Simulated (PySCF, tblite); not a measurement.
# C₆H₁₀FN: deprotonation

What do calculations give for the deprotonation of C₆H₁₀FN (`CC[C@@H](F)[C@H](C)C#N`)?

Programs: tblite 0.8.0 and PySCF 2.14.0, with routines of our own; each step states its level. All values are computed. Atoms count from 0.

### Step 1. The starting structure

18 atoms, charge 0, multiplicity 1; geometry from: start built from the parent or by distance geometry.

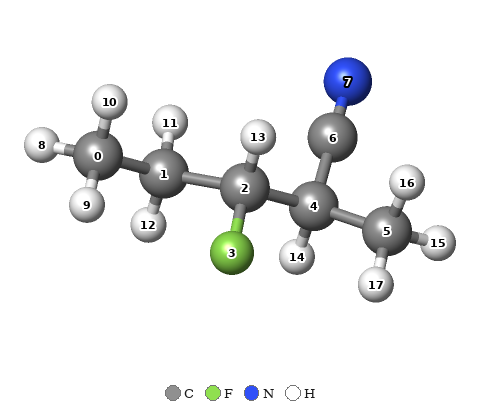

The starting geometry (carbon grey, fluorine green, nitrogen blue, hydrogen white).

### Step 2. Relaxing the molecule with GFN2-xTB

What the job is given:

```
{"job": {"kind": "relax", "xc": "GFN2-xTB", "basis": "xTB"}, "charge": 0, "multiplicity": 1}
C     -2.619900    -0.115200     0.011100
C     -1.317100     0.508400    -0.428700
C     -0.107500    -0.362400     0.065600
F     -0.262200    -1.572200    -0.536800
C      1.235500     0.207900    -0.340500
C      2.348200    -0.772600    -0.012900
C      1.489700     1.505100     0.303000
N      1.686800     2.523800     0.848200
H     -3.456100     0.510100    -0.329600
H     -2.775600    -1.111000    -0.405700
H     -2.708500    -0.193500     1.099300
H     -1.247200     1.507300     0.001500
H     -1.303800     0.580000    -1.482400
H     -0.165400    -0.502300     1.139600
H      1.242500     0.371200    -1.438900
H      3.329900    -0.368600    -0.277000
H      2.396300    -0.967500     1.075500
H      2.216800    -1.735900    -0.527800
```

Started as:

```bash
$ OMP_NUM_THREADS=1 python redox_run.py task.json out
```

This one command runs all jobs of the session in turn.

The log of the run:

```text
step      E/eV     max force
  0    -695.63011    3.567
  1    -695.50015   10.642
  2    -695.77881    1.374
  3    -695.79898    0.563
  4    -695.80554    0.306
  5    -695.81273    0.419
  6    -695.81467    0.182
  7    -695.81591    0.083
  8    -695.81700    0.200
  9    -695.81824    0.225
 10    -695.81909    0.122
 11    -695.81968    0.053
 12    -695.82019    0.112
 13    -695.82069    0.142
 14    -695.82109    0.091
 15    -695.82139    0.040
 16    -695.82172    0.099
 17    -695.82216    0.147
 18    -695.82261    0.132
 19    -695.82296    0.058
 20    -695.82320    0.042
 21    -695.82350    0.102
 22    -695.82395    0.145
 23    -695.82446    0.131
 24    -695.82486    0.061
 25    -695.82517    0.059
 26    -695.82551    0.116
 27    -695.82593    0.137
 28    -695.82636    0.098
 29    -695.82668    0.043
 30    -695.82688    0.045
 31    -695.82706    0.072
 32    -695.82725    0.066
 33    -695.82740    0.035
 34    -695.82752    0.029
 35    -695.82763    0.050
 36    -695.82773    0.051
 37    -695.82783    0.029
 38    -695.82790    0.023
 39    -695.82798    0.040
 40    -695.82808    0.056
 41    -695.82819    0.048
 42    -695.82829    0.022
 43    -695.82838    0.021
 44    -695.82846    0.037
 45    -695.82854    0.040
 46    -695.82862    0.024
 47    -695.82868    0.020
 48    -695.82873    0.029
 49    -695.82877    0.023
 50    -695.82881    0.013
 51    -695.82885    0.019
 52    -695.82891    0.037
 53    -695.82899    0.041
 54    -695.82907    0.026
 55    -695.82912    0.019
 56    -695.82917    0.021
 57    -695.82922    0.032
 58    -695.82928    0.029
 59    -695.82933    0.014
 60    -695.82936    0.013
 61    -695.82938    0.016
 62    -695.82940    0.016
 63    -695.82942    0.010
```

Step by step: (not every step is listed) (the energy doesn't fall at every step)

```csv
step,energy from step 0 (eV),largest force (eV/Å)
0,0.0000,3.5672
1,0.1300,10.6424
2,-0.1487,1.3737
3,-0.1689,0.5628
4,-0.1754,0.3063
5,-0.1826,0.4195
6,-0.1846,0.1817
7,-0.1858,0.0828
8,-0.1869,0.2000
13,-0.1906,0.1417
18,-0.1925,0.1318
23,-0.1944,0.1313
28,-0.1963,0.0979
33,-0.1973,0.0347
38,-0.1978,0.0231
43,-0.1983,0.0215
48,-0.1986,0.0292
53,-0.1989,0.0410
58,-0.1992,0.0285
59,-0.1992,0.0141
60,-0.1993,0.0128
61,-0.1993,0.0164
62,-0.1993,0.0159
63,-0.1993,0.0099
```

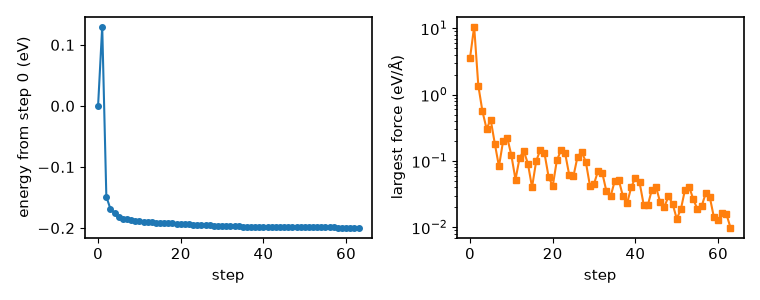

Energy and force, step by step.

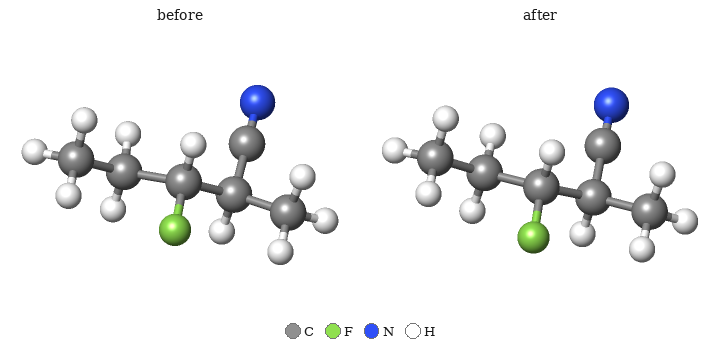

Before and after, at one scale.

Distances of close pairs at the start and the end, largest changes first:

```csv
bond,before (Å),after (Å),change (Å)
C1–C2,1.570,1.526,-0.045
C1–H12,1.056,1.092,+0.036
C6–N7,1.172,1.143,-0.029
C4–C6,1.470,1.444,-0.026
C2–C4,1.515,1.540,+0.025
C2–F3,1.360,1.383,+0.023
C5–H16,1.107,1.088,-0.018
C4–C5,1.519,1.533,+0.015
```

The end geometry stands in the next job.

### Step 3. Vibrational analysis with GFN2-xTB

What the job is given:

```
{"job": {"kind": "ir", "xc": "GFN2-xTB", "basis": "xTB"}, "charge": 0, "multiplicity": 1}
C     -2.634980    -0.068502     0.054586
C     -1.298953     0.497224    -0.412317
C     -0.135663    -0.405797    -0.013629
F     -0.255241    -1.611380    -0.681010
C      1.238391     0.190086    -0.371185
C      2.381564    -0.746054     0.039192
C      1.402833     1.465709     0.285108
N      1.554049     2.464112     0.820606
H     -3.449834     0.563834    -0.286964
H     -2.779958    -1.068476    -0.347007
H     -2.670354    -0.121775     1.140366
H     -1.134135     1.485234     0.021294
H     -1.303418     0.595010    -1.500253
H     -0.177497    -0.651787     1.055859
H      1.269087     0.353663    -1.455852
H      3.338207    -0.337326    -0.278030
H      2.397921    -0.873136     1.120039
H      2.240461    -1.718005    -0.427445
```

The log of the run:

```text
mode    cm-1     km/mol
  1      59.1      7.04
  2      75.4      0.70
  3     130.6      6.33
  4     194.2      3.34
  5     195.4      1.23
  6     214.2      3.53
  7     226.6      2.75
  8     295.2      4.08
  9     363.2      1.42
 10     436.4     10.27
 11     452.1      2.14
 12     549.5      2.10
 13     555.5      5.51
 14     805.1      1.09
 15     880.0     15.19
 16     918.4      1.99
 17     976.5     64.01
 18     991.3     39.50
 19    1049.3      6.54
 20    1073.2      1.39
 21    1097.1      8.54
 22    1113.4     13.75
 23    1121.4      6.78
 24    1154.2      1.56
 25    1221.9      1.87
 26    1250.4      2.40
 27    1270.8      0.72
 28    1282.6      5.01
 29    1311.2     18.05
 30    1346.1      2.53
 31    1408.3      3.36
 32    1415.4      2.03
 33    1468.0      0.73
 34    1487.3      6.74
 35    1489.4      5.38
 36    1497.9      3.96
 37    1498.9      4.76
 38    2410.6    175.59
 39    2907.3     17.16
 40    2922.9     27.30
 41    2984.8     26.45
 42    2995.4     17.97
 43    3036.5     14.21
 44    3038.5     50.16
 45    3043.6     20.07
 46    3047.0     21.70
 47    3048.5     14.52
 48    3050.8     25.94
ZPE 390.947  H(298)-E 418.423  G(298)-E 301.818 kJ/mol  S 391.09 J/(mol K)
```

Hardware: 1 thread of Intel Xeon at 2.50GHz, shared host.

The strongest bands and the atoms that carry them (share of the mass-weighted mode):

```csv
cm⁻¹,km/mol,atoms
976,64.0,"C2 21 %, H15 19 %"
991,39.5,"H8 23 %, C2 21 %, C0 12 %, F3 11 %"
2411,175.6,"C6 60 %, N7 39 %"
2923,27.3,"H14 82 %, H13 11 %"
2985,26.4,"H12 77 %, H11 13 %"
3038,50.2,H10 87 %
3047,21.7,"H9 77 %, H8 11 %"
3051,25.9,"H8 81 %, H9 12 %"
```

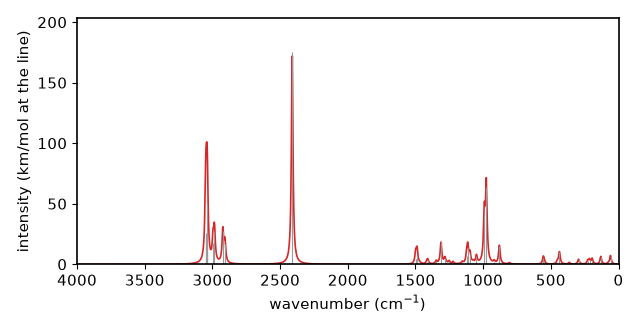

The infrared spectrum from these modes, unscaled. Lines are broadened to a width of 14 cm⁻¹ (Lorentzian).

### Step 4. Geometry optimisation at PBE0-D3(BJ)/def2-SVP

The job, as its differences from that of step 3:

```diff
@@ -1,2 +1,2 @@
-{"job": {"kind": "ir", "xc": "GFN2-xTB", "basis": "xTB"}, "charge": 0, "multiplicity": 1}
+{"job": {"xc": "PBE0", "basis": "def2-SVP", "d3": "d3bj", "grid": 1, "kind": "geom"}, "charge": 0, "multiplicity": 1}
 C     -2.634980    -0.068502     0.054586
```

The log of the run:

```text
step   0  E = -388.52357692  max force = 0.032489
step   1  E = -388.52596102  max force = 0.002878
step   2  E = -388.52601234  max force = 0.000361
step   3  E = -388.52601925  max force = 0.000296
optimisation converged
```

It took 80 s on 1 thread of Intel Xeon at 2.50GHz, shared host; peak memory 0.71 GiB.

Step by step:

```csv
step,energy from step 0 (eV),largest force component (eV/Å)
0,0.0000,1.6707
1,-0.0649,0.1480
2,-0.0663,0.0186
3,-0.0665,0.0152
```

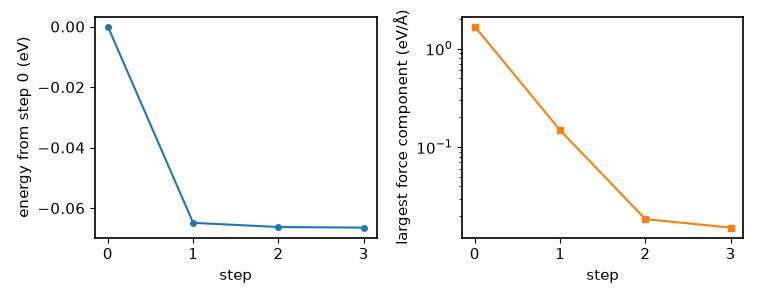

Energy and force, step by step.

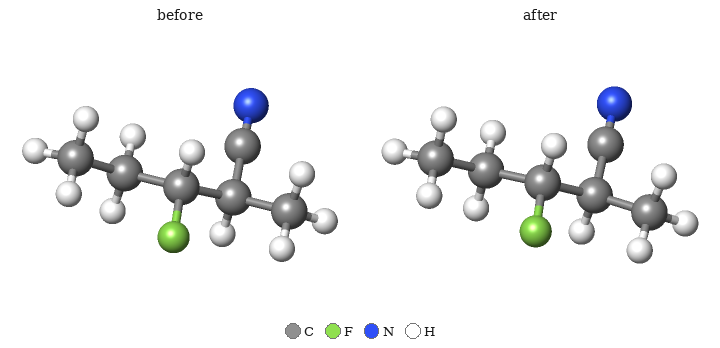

Before and after, at one scale.

Distances of close pairs at the start and the end, largest changes first:

```csv
bond,before (Å),after (Å),change (Å)
C4–C6,1.444,1.462,+0.018
C6–N7,1.143,1.157,+0.014
C0–H10,1.088,1.101,+0.014
C0–H8,1.087,1.099,+0.013
C1–C2,1.526,1.513,-0.012
C0–H9,1.087,1.099,+0.012
C5–H16,1.088,1.100,+0.012
C1–H12,1.092,1.103,+0.011
```

The final coordinates are the input of the step that follows.

```csv
at the end point,value
point group (found at 0.08 Å tolerance),C1
"rotational constants (GHz, main isotopes)","2.759, 1.472, 1.016"
dipole moment (D),2.25
```

### Step 5. Single point (C6H10FN): PBE0-D3(BJ)/ma-def2-SVP

Geometry: PBE0-D3(BJ)/def2-SVP.

What the job is given:

```
{"job": {"kind": "sp", "xc": "PBE0", "basis": "ma-def2-SVP", "d3": "d3bj", "grid": 2}, "charge": 0, "multiplicity": 1}
C     -2.644255    -0.082426     0.014362
C     -1.298413     0.504067    -0.378028
C     -0.135384    -0.367995     0.042991
F     -0.254879    -1.604612    -0.561017
C      1.242977     0.188451    -0.345647
C      2.373382    -0.783105    -0.005042
C      1.453188     1.486396     0.292466
N      1.616840     2.502252     0.822478
H     -3.470525     0.550612    -0.339416
H     -2.772805    -1.085272    -0.417606
H     -2.736532    -0.172290     1.108189
H     -1.163299     1.500880     0.071618
H     -1.243518     0.640773    -1.471634
H     -0.157366    -0.534888     1.135880
H      1.227781     0.360763    -1.436526
H      3.342812    -0.389880    -0.339962
H      2.427033    -0.954644     1.080167
H      2.186589    -1.743593    -0.502053
```

The log of the run:

```text
coarse grid: 14864 points
cycle   1  E = -388.4044635348  dE =  7.176e-01  |g| = 6.007e-01  |ddm| = 6.216e+00
cycle   2  E = -388.2231054680  dE =  1.814e-01  |g| = 1.115e+00  |ddm| = 2.287e+00
cycle   3  E = -388.4758616097  dE = -2.528e-01  |g| = 2.031e-01  |ddm| = 1.503e+00
cycle   4  E = -388.4845878706  dE = -8.726e-03  |g| = 5.735e-02  |ddm| = 3.014e-01
cycle   5  E = -388.4852006507  dE = -6.128e-04  |g| = 1.761e-02  |ddm| = 7.781e-02
cycle   6  E = -388.4852628794  dE = -6.223e-05  |g| = 3.479e-03  |ddm| = 3.153e-02
cycle   7  E = -388.4852653654  dE = -2.486e-06  |g| = 6.522e-04  |ddm| = 7.045e-03
final grid: 143568 points
cycle   8  E = -388.5392322495  dE = -4.272e-05  |g| = 8.343e-03  |ddm| = 1.263e-01
cycle   9  E = -388.5392262199  dE =  6.030e-06  |g| = 1.010e-02  |ddm| = 2.645e-02
cycle  10  E = -388.5392496936  dE = -2.347e-05  |g| = 1.205e-03  |ddm| = 1.516e-02
cycle  11  E = -388.5392499320  dE = -2.384e-07  |g| = 3.507e-04  |ddm| = 1.727e-03
cycle  12  E = -388.5392499476  dE = -1.560e-08  |g| = 2.175e-04  |ddm| = 6.020e-04
cycle  13  E = -388.5392499576  dE = -9.981e-09  |g| = 3.996e-05  |ddm| = 3.510e-04
converged SCF energy = -388.5392499576
```

Wall time 25 s (1 thread of Intel Xeon at 2.50GHz, shared host); peak memory 0.65 GiB.

### Step 6. Geometry optimisation with GFN2-xTB

This step treats C₆H₉FN−, `CC[C-](F)[C@H](C)C#N`.

What the job is given:

```
{"job": {"kind": "relax", "xc": "GFN2-xTB", "basis": "xTB"}, "charge": -1, "multiplicity": 1}
C     -2.628000    -0.088500     0.009100
C     -1.309100     0.512700    -0.401000
C     -0.117900    -0.375600     0.046200
F     -0.257400    -1.590000    -0.581600
C      1.239800     0.184600    -0.334300
C      2.362400    -0.784800    -0.013800
C      1.453600     1.492200     0.281500
N      1.628300     2.511300     0.827500
H     -3.461500     0.543800    -0.340600
H     -2.782200    -1.088000    -0.412300
H     -2.743400    -0.176300     1.101300
H     -1.171800     1.494200     0.071500
H     -1.254700     0.643100    -1.455000
H      1.235200     0.358800    -1.445400
H      3.335300    -0.373000    -0.339500
H      2.420700    -0.952700     1.101200
H      2.187800    -1.737400    -0.499100
```

The log of the run:

```text
step      E/eV     max force
  0    -685.25149    4.136
  1    -685.59328    3.644
  2    -685.49831    6.428
  3    -685.70988    0.731
  4    -685.72080    0.368
  5    -685.72901    0.496
  6    -685.73398    0.238
  7    -685.73677    0.138
  8    -685.73952    0.232
  9    -685.74185    0.271
 10    -685.74395    0.177
 11    -685.74568    0.120
 12    -685.74720    0.116
 13    -685.74851    0.152
 14    -685.74953    0.111
 15    -685.75020    0.060
 16    -685.75064    0.060
 17    -685.75097    0.056
 18    -685.75123    0.035
 19    -685.75148    0.050
 20    -685.75176    0.055
 21    -685.75212    0.062
 22    -685.75259    0.055
 23    -685.75317    0.064
 24    -685.75378    0.063
 25    -685.75433    0.063
 26    -685.75475    0.046
 27    -685.75508    0.043
 28    -685.75540    0.043
 29    -685.75572    0.059
 30    -685.75599    0.054
 31    -685.75623    0.040
 32    -685.75649    0.048
 33    -685.75683    0.073
 34    -685.75720    0.070
 35    -685.75750    0.040
 36    -685.75773    0.044
 37    -685.75797    0.051
 38    -685.75828    0.067
 39    -685.75861    0.056
 40    -685.75889    0.049
 41    -685.75913    0.045
 42    -685.75937    0.054
 43    -685.75959    0.051
 44    -685.75973    0.027
 45    -685.75980    0.024
 46    -685.75985    0.026
 47    -685.75993    0.034
 48    -685.76003    0.035
 49    -685.76014    0.025
 50    -685.76023    0.021
 51    -685.76033    0.034
 52    -685.76044    0.042
 53    -685.76056    0.035
 54    -685.76069    0.029
 55    -685.76081    0.029
 56    -685.76095    0.036
 57    -685.76110    0.042
 58    -685.76126    0.028
 59    -685.76139    0.022
 60    -685.76149    0.026
 61    -685.76158    0.035
 62    -685.76167    0.031
 63    -685.76175    0.022
 64    -685.76182    0.018
 65    -685.76187    0.021
 66    -685.76191    0.023
 67    -685.76195    0.017
 68    -685.76199    0.015
 69    -685.76203    0.015
 70    -685.76207    0.018
 71    -685.76212    0.020
 72    -685.76217    0.022
 73    -685.76223    0.024
 74    -685.76228    0.014
 75    -685.76232    0.014
 76    -685.76236    0.014
 77    -685.76239    0.013
 78    -685.76241    0.011
 79    -685.76242    0.006
```

Along the way: (not every step is listed) (the energy doesn't fall at every step)

```csv
step,energy from step 0 (eV),largest force (eV/Å)
0,0.0000,4.1359
1,-0.3418,3.6440
2,-0.2468,6.4280
3,-0.4584,0.7307
4,-0.4693,0.3685
5,-0.4775,0.4962
6,-0.4825,0.2382
7,-0.4853,0.1385
8,-0.4880,0.2318
14,-0.4980,0.1114
20,-0.5003,0.0555
26,-0.5033,0.0461
32,-0.5050,0.0485
38,-0.5068,0.0669
44,-0.5082,0.0266
50,-0.5087,0.0207
56,-0.5095,0.0364
62,-0.5102,0.0307
68,-0.5105,0.0149
74,-0.5108,0.0140
75,-0.5108,0.0141
76,-0.5109,0.0140
77,-0.5109,0.0130
78,-0.5109,0.0108
79,-0.5109,0.0057
```

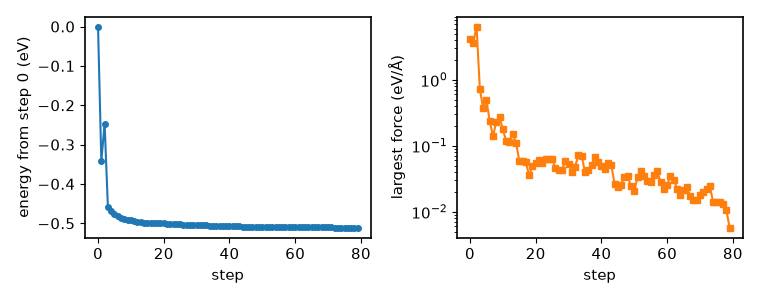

Energy and largest force along the relaxation.

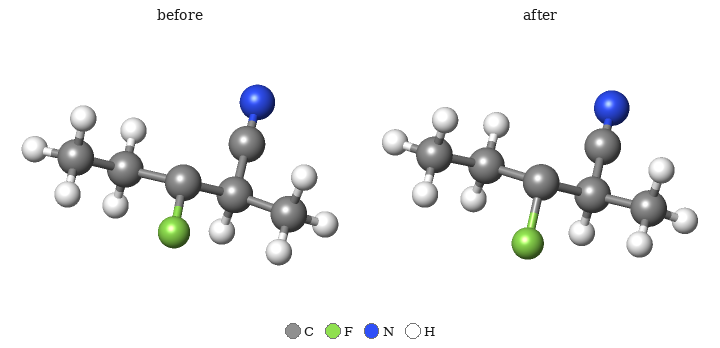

The geometry before (left) and after (right).

Distances of close pairs at the start and the end, largest changes first:

```csv
bond,before (Å),after (Å),change (Å)
C2–F3,1.374,1.503,+0.129
C2–C4,1.517,1.571,+0.054
C1–H12,1.063,1.109,+0.046
C5–H15,1.129,1.088,-0.041
C4–C6,1.461,1.425,-0.036
C0–C1,1.506,1.526,+0.020
C4–C5,1.517,1.535,+0.018
C1–C2,1.552,1.535,-0.017
```

The next job starts from the end point, and lists it.

(Continued in part 2 of 3.)
